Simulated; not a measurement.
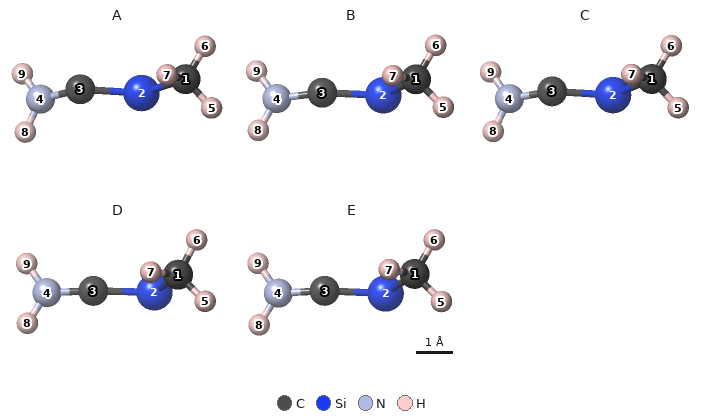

5 geometries from one relaxation of C$_{2}$H$_{5}$NSi, in shuffled order. Style: ball-and-stick. Shown at a tilt.

The run was meant to prepare an end point of a later path (torsion) calculation, from a guessed geometry; whether the relaxed structure still is that end point isn't judged here.

Theory: RKS PBE-D4/6-31G*. Settings: no spin polarisation; force threshold 0.015 eV/Å; at most 40 steps.

Order the frames from highest to lowest energy.

Answer. A, C, B, E, D. They are steps 0, 1, 2, 3, 10, at +36.2 kJ/mol, +18.0 kJ/mol, +8.83 kJ/mol, +6.37 kJ/mol relative to the last. The atom that moves furthest after the best rigid fit is Si2 (0.58 Å). Largest moves by element: Si 0.58 Å, C 0.56 Å, H 0.52 Å, N 0.25 Å. Some distances before and after: C1–Si2 1.897 → 1.955 Å, C3–N4 1.329 → 1.303 Å, N4–H8 1.012 → 1.029 Å, C1–H5 1.088 → 1.103 Å. Among the angles between lasting bonds that change: Si2–C3–N4 140.3° → 166.3°, C1–Si2–C3 124.2° → 101.9°, Si2–C1–H7 110.6° → 115.3°. The energy falls by 36.2 kJ/mol in 8 accepted moves (10 points after the start). Largest force component: 0.75 eV/Å at the start, 0.013 eV/Å at the end. The line search rejected the trial steps at points 4, 9 of the run, counted from 0. Cost: 22 s on 1 thread of Intel(R) Xeon(R) Platinum 8375C CPU @ 2.90GHz (Ice Lake) (shared host), peak memory 0.15 GiB.
